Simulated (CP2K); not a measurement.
# CH3P (phosphethene), run twice

Aim: energy and gradient of CH3P (phosphethene) at DFTB2.

The results are computed with CP2K 2026.2.

5 further runs of the same task are left out: 3 that didn't finish, 2 set aside as unsound or not needed.

## 1. The system as given

The species is CH3P (5 atoms), meant as a singlet with charge 0. As SMILES, `C=P`. The coordinates come from a GFN2-xTB relaxation.

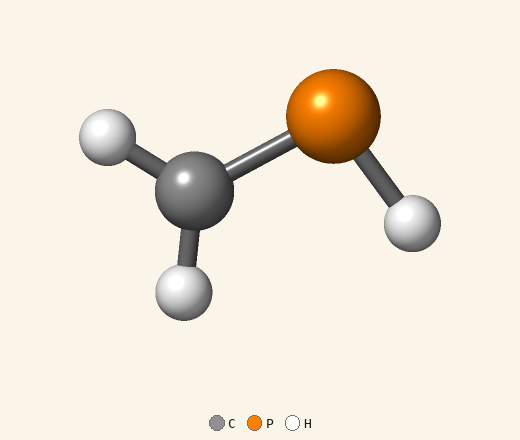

The structure, seen from a chosen angle (carbon grey, phosphorus orange, hydrogen white).

## 2. Try one

molecule.pdb

```
HETATM    1 C    MOL A   1      -0.215  -0.493   0.091  1.00  0.00           C
HETATM    2 P    MOL A   1       0.745   0.777   0.571  1.00  0.00           P
HETATM    3 H    MOL A   1      -0.319  -1.355   0.729  1.00  0.00           H
HETATM    4 H    MOL A   1      -0.761  -0.527  -0.837  1.00  0.00           H
HETATM    5 H    MOL A   1       0.551   1.598  -0.555  1.00  0.00           H
END
```

run.inp

```
&GLOBAL
    PROJECT run
    RUN_TYPE ENERGY_FORCE
    PRINT_LEVEL MEDIUM
&END
&FORCE_EVAL
    METHOD Quickstep
    &DFT
        &QS
            METHOD DFT
            EPS_DEFAULT 1.0E-10
            &DFTB
                SELF_CONSISTENT T
                &PARAMETER
                    PARAM_FILE_PATH DFTB/scc
                    PARAM_FILE_NAME scc_parameter
                    UFF_FORCE_FIELD uff_table
                &END
            &END
        &END
        &POISSON
            PERIODIC NONE
            POISSON_SOLVER ANALYTIC
        &END
        &SCF
            SCF_GUESS ATOMIC
            EPS_SCF 1.0E-06
            MAX_SCF 150
            ADDED_MOS 4
            &DIAGONALIZATION
                ALGORITHM STANDARD
            &END
            &MIXING
                METHOD BROYDEN_MIXING
                ALPHA 0.2
                NBUFFER 8
            &END
            &SMEAR ON
                METHOD FERMI_DIRAC
                ELECTRONIC_TEMPERATURE [K] 300
            &END
        &END
        &PRINT
            &MOMENTS
                PERIODIC F
                REFERENCE COM
                MAX_MOMENT 1
            &END
            &MO ON
                ENERGIES T
                OCCUPATION_NUMBERS T
                NDIGITS 6
                &EACH
                    QS_SCF 0
                &END
                ADD_LAST NUMERIC
            &END
            &HIRSHFELD OFF
            &END
        &END
    &END
    &SUBSYS
        &CELL
            ABC 9.5 11 9.6
            PERIODIC NONE
        &END
        &TOPOLOGY
            COORD_FILE_NAME molecule.pdb
            COORD_FILE_FORMAT PDB
            CONN_FILE_FORMAT OFF
            &CENTER_COORDINATES
            &END
        &END
    &END
    &PRINT
        &FORCES ON
        &END
    &END
&END
```

Run with:

```sh
$ OMP_NUM_THREADS=1 cp2k.psmp -i run.inp -o run.out
```

Output:

```text
*******************************************************************************
 *   ___                                                                       *
 *  /   \                                                                      *
 * [ABORT]                                                                     *
 *  \___/                    invalid value for enumeration:DFT                 *
 *    |                                                                        *
 *  O/|                                                                        *
 * /| |                                                                        *
 * / \                                     input/input_enumeration_types.F:215 *
 *******************************************************************************

 ===== Routine Calling Stack =====

            6 val_create_parsing
            5 section_vals_parse
            4 section_vals_parse
            3 section_vals_parse
            2 section_vals_parse
            1 read_input
```

Wall time 1.1 s (1 thread of AMD EPYC 7R43 (Zen 3), shared host); peak memory 0.16 GiB.

## 3. Reading the log

The program refused the input.

The telling line is `\___/                    invalid value for enumeration:DFT`. The fault: the keyword for the method is given a word that it doesn't take. Among its listed settings the sound run differs in this, and the input shows the rest: solver OT in place of DIAG.

## 4. Second attempt

molecule.pdb is that of step 2.

run.inp

```
&GLOBAL
  PROJECT_NAME run
  RUN_TYPE ENERGY_FORCE
  PRINT_LEVEL MEDIUM
&END GLOBAL

&FORCE_EVAL
  METHOD QUICKSTEP
  &DFT
    &QS
      METHOD DFTB
      EPS_DEFAULT 1.0E-10
      &DFTB
        SELF_CONSISTENT T
        &PARAMETER
          PARAM_FILE_PATH DFTB/scc
          PARAM_FILE_NAME scc_parameter
          UFF_FORCE_FIELD uff_table
        &END PARAMETER
      &END DFTB
    &END QS
    ! no periodic images
    &POISSON
      PERIODIC NONE
      POISSON_SOLVER ANALYTIC
    &END POISSON
    &SCF
      SCF_GUESS ATOMIC
      EPS_SCF 1.0E-06
      MAX_SCF 40
      &OT
        MINIMIZER CG
        PRECONDITIONER FULL_SINGLE_INVERSE
      &END OT
      &OUTER_SCF
        EPS_SCF 1.0E-06
        MAX_SCF 10
      &END OUTER_SCF
    &END SCF
    &PRINT
      &MOMENTS
        PERIODIC F
        REFERENCE COM
        MAX_MOMENT 1
      &END MOMENTS
      &MO_CUBES
        NLUMO 3
        NHOMO -1
        WRITE_CUBE F
      &END MO_CUBES
      &HIRSHFELD OFF
      &END HIRSHFELD
    &END PRINT
  &END DFT
  &SUBSYS
    &CELL
      ABC 9.5 11 9.6
      PERIODIC NONE
    &END CELL
    &TOPOLOGY
      COORD_FILE_NAME molecule.pdb
      COORD_FILE_FORMAT PDB
      CONN_FILE_FORMAT OFF
      &CENTER_COORDINATES
      &END CENTER_COORDINATES
    &END TOPOLOGY
  &END SUBSYS
  ! extra output
  &PRINT
    &FORCES ON
    &END FORCES
  &END PRINT
&END FORCE_EVAL
```

Run with:

```sh
$ OMP_NUM_THREADS=1 cp2k.psmp run.inp > run.out
```

Output:

```text
CP2K| version string:                                       CP2K version 2026.2
[...]
 GLOBAL| Method name                                                        CP2K
[...]
 GLOBAL| Run type                                                   ENERGY_FORCE
[...]
                             - Atoms:                                          5
[...]
                             - Spherical basis functions:                     16
[...]
 Number of electrons:                                                         12
[...]
     1 OT CG       0.80E-01    0.0     0.30152845        -3.3047769378 -3.30E+00
[...]
    27 OT CG       0.10E+00    0.0     0.00000058        -4.5935563425 -5.55E-12
  *** SCF run converged in    27 steps ***
[...]
 TB_DIPOLE| Moment [Debye]         -0.22296012      -0.22318565      -0.17974395
 TB_DIPOLE| Derivative [a.u.]       0.00000000       0.00000000       0.00000000
 *** WARNING in qs_scf_post_tb.F:608 :: Printing of MO cube files not ***
 *** implemented for TB methods.                                      ***
 ENERGY| Total FORCE_EVAL ( QS ) energy [hartree]             -4.593556342529439
 FORCES| Atomic forces [hartree/bohr]
 FORCES|   Atom     x               y               z               |f|
 FORCES|      1  6.29365745E-03  5.38095214E-03  5.97359130E-03   1.02102186E-02
 FORCES|      2  4.04060133E-03 -1.00587606E-03  8.01377235E-03   9.03099070E-03
 FORCES|      3 -3.60370140E-03 -1.07157694E-02  3.90483635E-03   1.19608580E-02
 FORCES|      4 -6.85458099E-03 -2.83877228E-03 -9.40509490E-03   1.19791368E-02
 FORCES|      5  1.24023609E-04  9.17946556E-03 -8.48710510E-03   1.25023567E-02
 FORCES| Sum    -2.60208521E-17  3.46944695E-18  6.59194921E-17
 FORCES| Total atomic force                                       7.09542194E-17
[...]
```

Wall time 1.6 s (1 thread of AMD EPYC 7R43 (Zen 3), shared host); peak memory 0.18 GiB.

## 5. Outcome

At DFTB2:

| quantity | value |
| --- | --- |
| total energy | -4.59356 Eh |
| dipole moment (from atomic charges alone) | 0.36 D |
| largest force on an atom | 0.643 eV/Å |

The dipole comes from point charges on the atoms alone, without atomic dipoles, so it is partial. The largest force is 0.64 eV/Å: the shape isn't a stationary point for this species at this level.
